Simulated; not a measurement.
C2H10S2Si2: several calculations on one system

### Relaxation

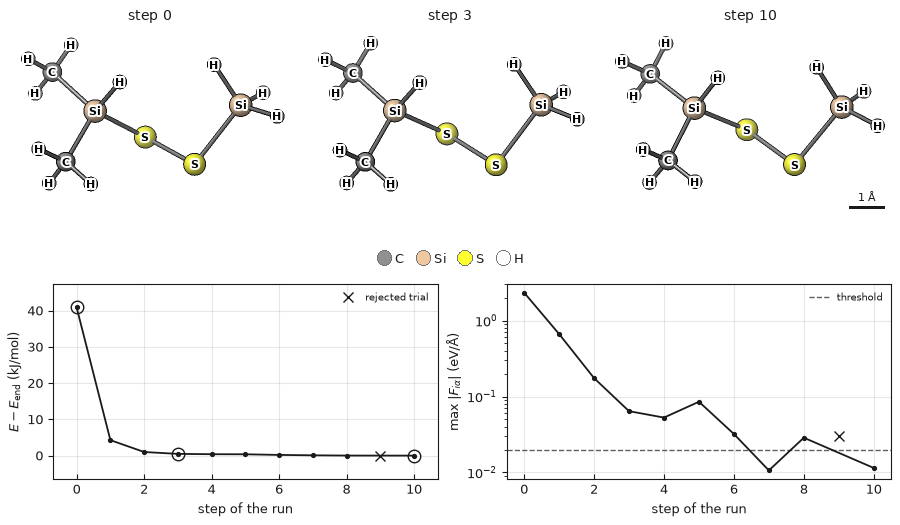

Frames of a relaxation of C2H10S2Si2, marked on the history of the run. The picture is a ball-and-stick view, seen at a tilt.

The run was meant to prepare an end point of a later path (hydrogen shift) calculation, from a guessed geometry; whether the relaxed structure still is that end point isn't judged here.

Level of theory: RKS B3LYP-D4/6-31G* in the program.

Input
```yaml
crystal:
  periodic: [false, false, false]
  atoms:
    - { symbol: C, position_ang: [0.5444, -2.2609, -1.0191] }
    - { symbol: Si, position_ang: [0.4679, -0.4409, -0.5171] }
    - { symbol: C, position_ang: [1.4005, 0.6308, -1.6948] }
    - { symbol: S, position_ang: [-1.5137, 0.2323, -0.4929] }
    - { symbol: S, position_ang: [-1.3881, 2.0157, 0.4696] }
    - { symbol: Si, position_ang: [-1.701, 1.4219, 2.528] }
    - { symbol: H, position_ang: [0.1025, -2.3443, -2.0291] }
    - { symbol: H, position_ang: [-0.0451, -2.8199, -0.3475] }
    - { symbol: H, position_ang: [1.523, -2.5872, -1.0045] }
    - { symbol: H, position_ang: [1.023, -0.3157, 0.8824] }
    - { symbol: H, position_ang: [1.0099, 0.5871, -2.6725] }
    - { symbol: H, position_ang: [2.4963, 0.3126, -1.7188] }
    - { symbol: H, position_ang: [1.3817, 1.7027, -1.3782] }
    - { symbol: H, position_ang: [-0.7254, 0.3828, 2.9125] }
    - { symbol: H, position_ang: [-1.5333, 2.5687, 3.4215] }
    - { symbol: H, position_ang: [-3.0653, 0.8915, 2.7049] }
basis:
  gaussian: { orbitals: "6-31G*" }
hamiltonian:
  xc: b3lyp
  dispersion: d4
relax:
  f_tol: 0.02
  max_steps: 50
```

Command:
```bash
dft run input.yaml --threads 2 --pin off --max-ram 3072MiB --backend cpu --events-out ev --progress --plain --runs-dir out
```

Describe the path.

Answer. H15 moves most after the best rigid fit: 0.27 Å. Largest moves by element: H 0.27 Å, S 0.25 Å, C 0.11 Å, Si 0.09 Å. Near-neighbour distances that change, for instance: S4–S5 2.030 → 2.134 Å, Si2–S4 2.093 → 2.181 Å, C1–H9 1.032 → 1.097 Å, C3–H12 1.141 → 1.097 Å. Among the angles between lasting bonds that change: C1–Si2–S4 110.6° → 105.0°, S5–Si6–H15 110.4° → 105.3°, H7–C1–H9 111.6° → 107.8°. The energy falls by 40.9 kJ/mol in 9 accepted moves (10 points after the start). The largest force component goes from 2.3 to 0.011 eV/Å. The line search rejected the trial step at point 9 of the run, counted from 0. The forces were under the threshold at step 7 (counted from 0), but the run went on from there. From step 0 to 3: S4 moves most (0.13 Å), energy −40.4 kJ/mol. From step 3 to 10: H atoms move most (0.19 Å), energy −0.48 kJ/mol.

```tsv
step	E − E(0), kJ/mol	largest force component, eV/Å	note
0	0.00	2.3382	
1	-36.60	0.6666	
2	-39.88	0.1749	
3	-40.39	0.0642	
4	-40.48	0.0528	
5	-40.51	0.0854	
6	-40.68	0.0321	
7	-40.79	0.0106	
8	-40.86	0.0287	
9	-40.84	0.0305	rejected
10	-40.87	0.0115
```

### Relaxation

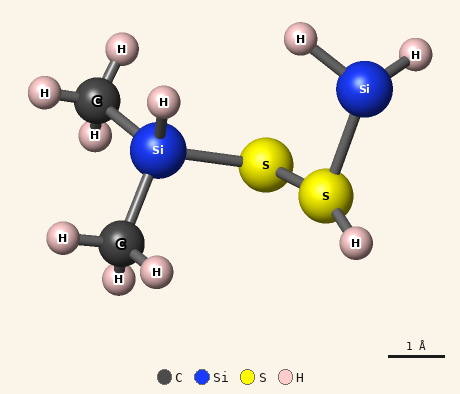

This is the input geometry for a relaxation of C2H10S2Si2. The picture is a ball-and-stick view, seen at a tilt.

The run was meant to prepare an end point of a later path (hydrogen shift) calculation, from a guessed geometry; whether the relaxed structure still is that end point isn't judged here.

Method: RKS B3LYP-D4/6-31G*.

Input
```yaml
crystal:
  periodic: [false, false, false]
  atoms:
    - { symbol: C, position_ang: [0.5444, -2.2609, -1.0191] }
    - { symbol: Si, position_ang: [0.4679, -0.4409, -0.5171] }
    - { symbol: C, position_ang: [1.4005, 0.6308, -1.6948] }
    - { symbol: S, position_ang: [-1.5137, 0.2323, -0.4929] }
    - { symbol: S, position_ang: [-1.3881, 2.0157, 0.4696] }
    - { symbol: Si, position_ang: [-1.701, 1.4219, 2.528] }
    - { symbol: H, position_ang: [0.1025, -2.3443, -2.0291] }
    - { symbol: H, position_ang: [-0.0451, -2.8199, -0.3475] }
    - { symbol: H, position_ang: [1.523, -2.5872, -1.0045] }
    - { symbol: H, position_ang: [1.023, -0.3157, 0.8824] }
    - { symbol: H, position_ang: [1.0099, 0.5871, -2.6725] }
    - { symbol: H, position_ang: [2.4963, 0.3126, -1.7188] }
    - { symbol: H, position_ang: [1.3817, 1.7027, -1.3782] }
    - { symbol: H, position_ang: [-0.7254, 0.3828, 2.9125] }
    - { symbol: H, position_ang: [-1.19984, 3.37409, 0.62364] }
    - { symbol: H, position_ang: [-3.0653, 0.8915, 2.7049] }
basis:
  gaussian: { orbitals: "6-31G*" }
hamiltonian:
  xc: b3lyp
  dispersion: d4
relax:
  f_tol: 0.02
  max_steps: 50
```

Launched with:
```bash
dft run input.yaml --threads 2 --pin off --max-ram 3072MiB --backend cpu --events-out ev --progress --plain --runs-dir out
```

**Where does the relaxation end?**

After 21 accepted moves (24 points after the start) the energy has fallen by 236.2 kJ/mol. Largest force component: 3.1 eV/Å at the start, 0.016 eV/Å at the end. The line search rejected the trial steps at points 19, 21, 23 of the run, counted from 0. The largest move after the best rigid fit is that of H14, 1.89 Å. Largest moves by element: H 1.89 Å, S 0.92 Å, Si 0.88 Å, C 0.75 Å. Among the contacts that change: S4–S5 2.030 → 2.251 Å, S5–Si6 2.165 → 2.249 Å, Si2–S4 2.093 → 2.174 Å, C1–H9 1.032 → 1.097 Å. Bond angles that change, for instance: S4–S5–H15 157.8° → 96.8°, S4–S5–Si6 101.6° → 128.5°, S5–Si6–H16 110.3° → 96.1°.

Final geometry:

```xyz
16

C     0.4401   -2.2672   -1.3536
Si    0.1371   -0.6476   -0.4424
C     1.3567    0.6922   -0.9472
S    -1.8971   -0.0822   -0.9599
S    -2.2235    1.6302    0.4635
Si   -1.1402    2.0834    2.3819
H     0.3655   -2.1385   -2.4386
H    -0.2780   -3.0350   -1.0489
H     1.4479   -2.6357   -1.1262
H     0.1877   -0.8495    1.0289
H     1.3123    0.8793   -2.0257
H     2.3802    0.3887   -0.6940
H     1.1555    1.6332   -0.4249
H     0.2819    1.7162    2.0257
H    -1.6501    2.5834   -0.2985
H    -1.5652    0.8317    3.1064
```

The end point in the same view:

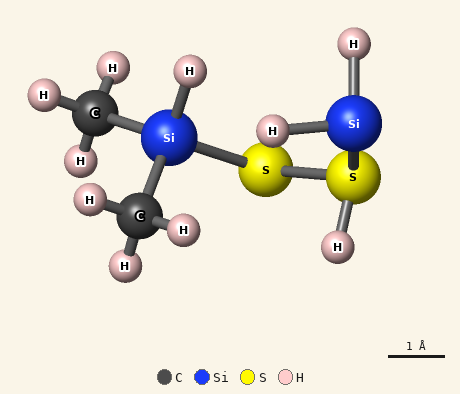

### Path

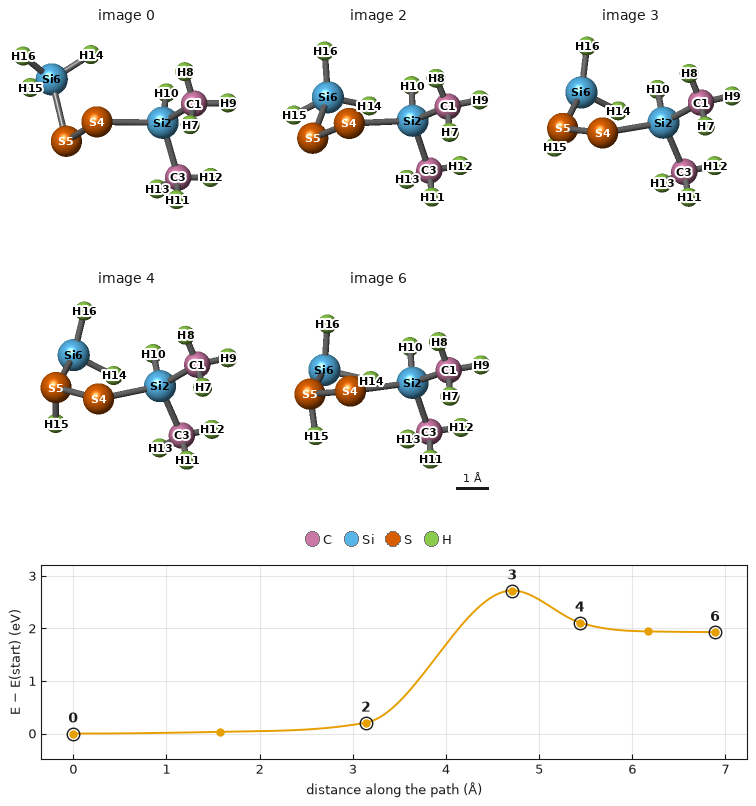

NEB run on C₂H₁₀S₂Si₂. Images are numbered from 0 (start) to 6 (end). A ball-and-stick model, seen from a free direction.

Computed with RKS B3LYP-D4/6-31G* in the program. Run with 5 movable images; climbing image; force threshold 0.03 eV/Å; iteration limit 60; starting path through a guess of the saddle point.

Question: Describe the mechanism and the energy profile.

Answer: A hydrogen atom shifts from one atom to another. Breaking: Si6–H15 (1.49 → 1.96 at the top → 2.77 Å). Forming: S5–H15 (2.93 → 1.49 at the top → 1.35 Å). The energy climbs by 2.72 eV to image 3 and then falls by 0.79 eV, so the end point sits at +1.93 eV. The band is converged. At the top, the vibrational analysis gives one imaginary mode (901i cm⁻¹), as a transition state must have.

Wall time of the runs: B3LYP-D4/6-31G* relaxation (2 runs, 16 atoms), 40 to 89 s each; B3LYP-D4/6-31G* vibrational analysis, 3.9 min; B3LYP-D4/6-31G* path search (16 atoms), 8.5 min. They ran on 2 threads of Intel Xeon 6975P-C (Granite Rapids). This isn't a like-for-like benchmark. The hosts were shared, so the times are rough. The program was a development build.
